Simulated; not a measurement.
Single-point calculation of ZnGeSb2

System: ZnGeSb2 (P-4m2, 4 atoms in the cell).
Method: DFT, r2SCAN, plane waves, norm-conserving potentials, no spin polarisation.

The structure was built on a prototype by a generator; it need not be a known phase. The geometry comes from this level: r2SCAN. It belongs to a series of runs on one base structure; here: hamiltonian.pseudopotentials = nc.

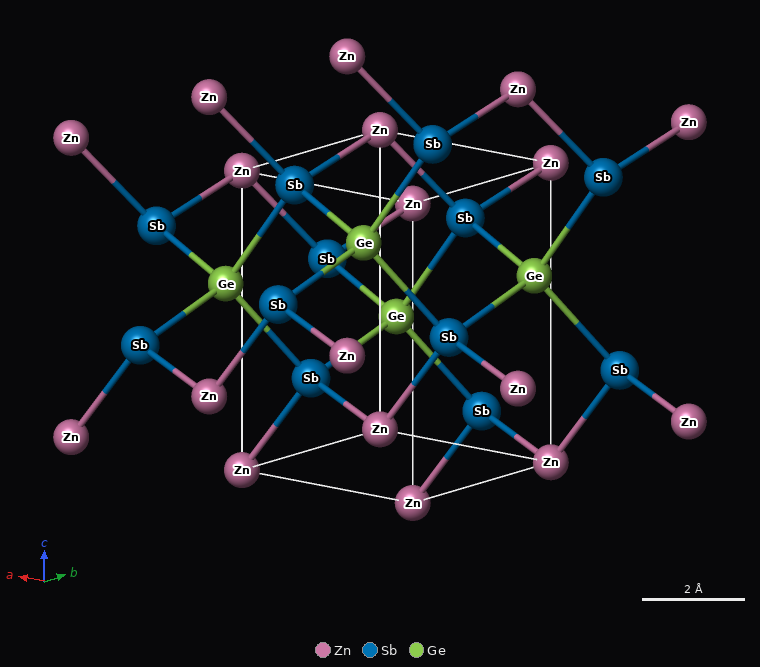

The structure (ball-and-stick view of the cell of the calculation, repeated 2 × 2 × 1, seen at an oblique angle). An atom can appear more than once, as a periodic image. Near neighbours in the periodic cell (some may lie outside the picture): Zn has 4 Sb at 2.61 Å; Sb has 2 Ge at 2.68 Å and 2 Zn at 2.61 Å; Ge has 4 Sb at 2.68 Å.

## Summary

| quantity | value |
| --- | --- |
| outcome | converged |
| space group (tolerance 0.01 Å) | P-4m2 (115) |
| electrons treated | 64 |
| free energy | −14112.6031 eV |
| Fermi energy | 8.214 eV |
| band gap | none (metallic) |
| pressure | 0.18 GPa |
| largest force (length of the vector) | 0.038 eV/Å |
| hardware | 4 threads of Arm Neoverse N1, 98 GiB of memory available, shared host |
| wall time | 37 s (CPU time 2.4 min) |
| peak memory | 1.4 GiB |

## Notes

Settings chosen away from the usual ones: hamiltonian.pseudopotentials = nc.

## The input
```yaml
crystal:
  lattice:
    - [4.3293953794, 0.0, 0.0]
    - [0.0, 4.3293953794, 0.0]
    - [0.0, 0.0, 6.077491413]
  atoms:
    - { symbol: Zn, position: [0.0, 0.0, 0.0] }
    - { symbol: Sb, position: [0.0, 0.5, 0.2389723063] }
    - { symbol: Ge, position: [0.5, 0.5, 0.5] }
    - { symbol: Sb, position: [0.5, 0.0, 0.7610276937] }
kpoints:
  mp_grid: { grid: [4, 4, 4] }
hamiltonian:
  xc: r2scan
  pseudopotentials: { kind: nc }
scf:
  occupations: { method: fermi_dirac, width: 0.02 }
  n_extra_bands: 5
output:
  forces: true
  stress: true
  eigenvalues: true
```

Launched with:
```bash
dft run input.yaml --threads 4 --pin off --max-ram 3686MiB --backend cpu --events-out ev --progress --plain --runs-dir out
```

## Log
```
scf.n_extra_bands = 5 over 32 filled bands (N_el = 64.0): the run solves 37 bands
Engine: dft, aarch64-unknown-linux-gnu
Pseudopotentials: kind: nc
Pseudopotential: Zn, nc, valence charge 20, recommended cutoff 1306.14654 eV (normal), Zn.nc.paw
Pseudopotential: Sb, nc, valence charge 15, recommended cutoff 1230 eV (normal), Sb.nc.paw
Pseudopotential: Ge, nc, valence charge 14, recommended cutoff 1230 eV (normal), Ge.nc.paw
Functional definition: r2SCAN
  parameter k0 = 0.174
  parameter k1 = 0.065
  parameter a1 = 4.9479
  exchange = r2scan_x(k0 = k0, k1 = k1, a1 = a1)
  correlation = r2scan_c
Crystal: 4 atoms, lattice volume = 113.914 Å³
Basis set: ecut = 1306.14654 eV, 12199 PW (Γ), exchange–correlation on 216×216×288 points (64 copies of the dense FFT grid, shifted against one another)
Bands: 37, of which v1, the nominal top of the filled ones, is band 32 counted from 1 (31 counted from 0)
Symmetry: 8 space group operations
Space group: P-4m2 (ITA 115), of the structure as read, at distance tolerance 4.8e-5 Å
k-points: 18 of 64 (time reversal used)
Non-local potential: Zn, projectors of the file, l = 0: 2, l = 1: 2, l = 2: 2, l = 3: 1
Non-local potential: Sb, projectors of the file, l = 0: 3, l = 1: 3, l = 2: 2, l = 3: 1
Non-local potential: Ge, projectors of the file, l = 0: 3, l = 1: 3, l = 2: 2, l = 3: 1
Initial density: superposition of atomic densities (chi_scale 0.1, normalization cell, long waves kept (reshape's long-wave potential 0.06 eV rms))
Initial wavefunctions: pseudopotential atomic-orbital guess
Functional: x = r2scan, c = r2scan; τ floored in thin density (d = 2e-4 eV/Å³)
SCF iter   1: F=—  HF=-14113.056176 eV  |F-HF|=—  |Δ(HF+E_count)|=         —  Δρ=3.96e-2  dr2=2.18e0  dr2_τ=2.55e0  ethr=3.10e-3  ⟨swp⟩=17.9  Hψ=5078  notcnv=0
preconditioner: auto → Resta (q_TF=auto, 2.478 Å⁻¹)  ε∞=4.1  [insulator: Δε(μ)=0.102 eV  Ē_g=10.003 eV  σ=0.020 eV  W_gap=0.84  n_scr=28 (ndim 8)  ℏωp=17.7 eV  f_vac=0.044  D(μ)=0.35/eV (n_scr^D=0)  ε∞_Penn≈4.1]
SCF iter   2: F=—  HF=-14112.620466 eV  |F-HF|=—  |Δ(HF+E_count)|=   4.36e-1  Δρ=1.62e-2  dr2=3.81e-1  dr2_τ=1.71e0  ethr=3.10e-3  ⟨swp⟩=4.8  Hψ=1232  notcnv=0  defer=15
preconditioner: auto → LDOS  [insulator: Δε(μ)=0.069 eV  Ē_g=9.356 eV  σ=0.020 eV  W_gap=0.64  n_scr=28 (ndim 8)  ℏωp=17.7 eV  f_vac=0.060  D(μ)=0.74/eV (n_scr^D=2)  ε∞_Penn≈4.6  β→1.0]
SCF iter   3: F=—  HF=-14112.608521 eV  |F-HF|=—  |Δ(HF+E_count)|=   1.19e-2  Δρ=7.60e-3  dr2=2.97e-2  dr2_τ=7.48e-1  ethr=5.95e-4  ⟨swp⟩=6.4  Hψ=1721  notcnv=0  defer=15
SCF iter   4: F=—  HF=-14112.603010 eV  |F-HF|=—  |Δ(HF+E_count)|=   5.51e-3  Δρ=1.50e-3  dr2=1.26e-3  dr2_τ=3.32e-2  ethr=4.64e-5  ⟨swp⟩=5.2  Hψ=1746  notcnv=0  defer=14
SCF iter   5: F=—  HF=-14112.602731 eV  |F-HF|=—  |Δ(HF+E_count)|=   2.79e-4  Δρ=1.88e-4  dr2=2.57e-5  dr2_τ=4.92e-4  ethr=1.97e-6  ⟨swp⟩=3.5  Hψ=1657  notcnv=0  defer=14
SCF iter   6: F=—  HF=-14112.603089 eV  |F-HF|=—  |Δ(HF+E_count)|=   3.59e-4  Δρ=4.83e-5  dr2=1.01e-6  dr2_τ=1.53e-6  ethr=4.02e-8  ⟨swp⟩=3.8  Hψ=1339  notcnv=0  defer=14
SCF iter   7: F=—  HF=-14112.603090 eV  |F-HF|=—  |Δ(HF+E_count)|=   8.71e-7  Δρ=8.37e-6  dr2=4.48e-8  dr2_τ=4.16e-7  ethr=1.56e-10  ⟨swp⟩=21.3  Hψ=4917  notcnv=0
SCF iter   8: F=-14112.603090 eV  HF=-14112.603090 eV  |F-HF|=7.09e-11  |Δ(HF+E_count)|=   1.70e-9  Δρ=1.73e-6  dr2=1.71e-9  dr2_τ=4.54e-9  ethr=6.99e-11  ⟨swp⟩=6.4  Hψ=2786  notcnv=0
SCF 1 converged in 8 iterations: F = -14112.603090 eV  dr2 = 1.71e-9
```

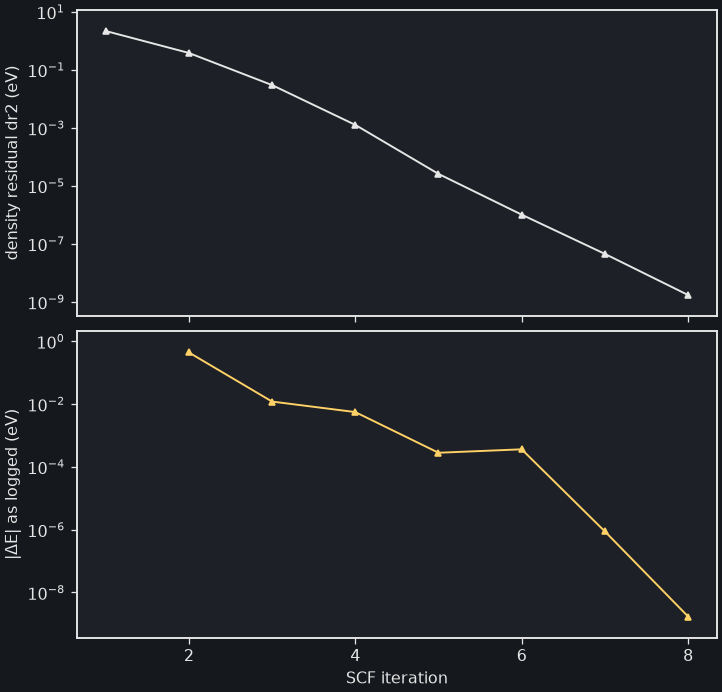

Convergence of the self-consistent field: density residual dr2 and size of the energy change against the SCF iteration. The residual falls at every step.

```
SCF converged after 8 iterations
Free energy (F): -14112.603090 eV
Harris-Foulkes:  -14112.603090 eV  (|F-HF|=7.09e-11)
Internal energy: -14112.601527 eV  (E = F + TS)
E sigma→0 (E₀):  -14112.602309 eV
Entropy (-TS):   -0.001563 eV (-0.391 meV/atom)
Fermi energy:    8.213833 eV
--- Per-component energies (eV) ---
  E_band       = -1233.805959
  E_kinetic    = 8049.455309
  E_local      = -12898.148345  (includes V_loc(G=0)·N_el)
  E_nonlocal   = -4540.328414
  E_hartree    = 5133.658196
  E_xc         = -3313.714104
  E_vxc        = -2303.189653  (∫ρ·V_xc dr)
  E_vtau       = 191.090789  (kinetic-family band-sum trace: ∫τ·v_τ [+ j·A + Jᵃ·Aᵃ] dr)
  E_ewald      = -6543.524169
  E_smearing   = -0.001563  (= −TS)
  E_closure    = 0.000000  (closes the sum)
  Σ components = -14112.603090   (vs F -14112.603090, Δ=0.00e0)
--- Forces (eV/Å), atoms counted from 1 ---
  atom   1  Zn    -0.00000000     0.00000000     0.00000000
  atom   2  Sb     0.00000000     0.00000000     0.03764094
  atom   3  Ge    -0.00000000     0.00000000     0.00000000
  atom   4  Sb     0.00000000     0.00000000    -0.03764094
  max |Σ_I F_I| component: 4.16e-17 eV/Å
--- Stress (GPa, compression-positive) ---
        0.378819       0.000000      -0.000000
        0.000000       0.378819       0.000000
       -0.000000       0.000000      -0.206653
  P = ⅓ Tr σ = 0.1837 GPa (1.837 kbar)
--- Band table (eV; the first three rows and the last of 18) ---
  k-point 0: bands = ["-122.1296", "-74.6531", "-74.6531", "-74.6349", "-21.3968", "-21.3968", "-21.3922", "-21.3911", "-21.2986", "-21.2943", "-21.2855", "-21.2855", "-21.2628", "-21.2625", "-17.3159", "-17.3159", "-17.3119", "-17.3096", "-17.2936", "-4.0076", "-1.3752", "0.5987", "0.8462", "0.8462", "0.9800", "1.0471", "1.1861", "5.3158", "5.3158", "7.9220", "8.1876", "8.4693", "8.4693", "9.4817", "10.5035", "10.9979", "10.9979"]
  k-point 1: bands = ["-122.1296", "-74.6531", "-74.6531", "-74.6349", "-21.3967", "-21.3967", "-21.3922", "-21.3911", "-21.2979", "-21.2949", "-21.2855", "-21.2855", "-21.2629", "-21.2624", "-17.3159", "-17.3159", "-17.3119", "-17.3096", "-17.2936", "-3.8447", "-1.9298", "0.5689", "0.8424", "0.8424", "0.9606", "0.9800", "2.1595", "5.5246", "5.5246", "6.3049", "7.7484", "7.7484", "8.8506", "9.6051", "11.2383", "11.6096", "11.9823"]
  k-point 2: bands = ["-122.1296", "-74.6531", "-74.6531", "-74.6349", "-21.3967", "-21.3967", "-21.3922", "-21.3911", "-21.2967", "-21.2961", "-21.2856", "-21.2856", "-21.2630", "-21.2623", "-17.3159", "-17.3159", "-17.3119", "-17.3096", "-17.2936", "-3.5990", "-2.4571", "0.5615", "0.8386", "0.8386", "0.9537", "0.9800", "3.3119", "4.9582", "5.8506", "5.8506", "7.0811", "7.0811", "9.2540", "9.3038", "11.8760", "11.9573", "13.1278"]
  k-point 17: bands = ["-122.1296", "-74.6532", "-74.6532", "-74.6349", "-21.3986", "-21.3971", "-21.3862", "-21.3862", "-21.2986", "-21.2986", "-21.2890", "-21.2857", "-21.2571", "-21.2571", "-17.3196", "-17.3196", "-17.3101", "-17.3021", "-17.2952", "-1.3568", "-1.3568", "-0.8997", "0.8651", "0.8870", "0.9957", "1.1859", "1.1859", "3.1455", "4.1924", "4.9260", "4.9260", "5.4781", "11.0856", "12.3769", "12.3769", "12.4924", "13.5781"]
```
